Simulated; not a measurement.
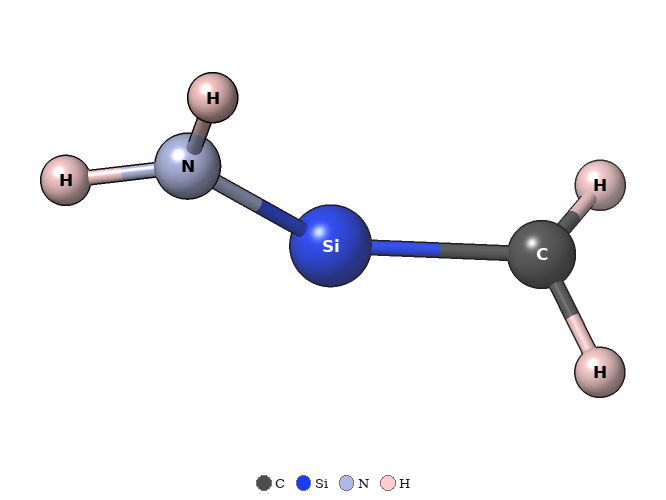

The species has charge +1 and is a spin singlet. The geometry was computed by an optimisation with PBE0-D4/def2-TZVP. No frequency run is at hand to confirm it as a minimum. Method: RKS PBE0-D4/def2-TZVPP.

What is the HOMO energy (Kohn–Sham orbital)?

−13.20 eV.

Give the dispersion correction at this level.

−7.5 kJ/mol.

Estimate the LUMO energy (Kohn–Sham orbital).

−9.02 eV.

The PBE0-D4/def2-TZVPP run behind this (7 atoms in its input) took 1.4 s of wall time on 2 threads of Arm Neoverse V2. The host was shared, so the time is rough. The program was a development build.
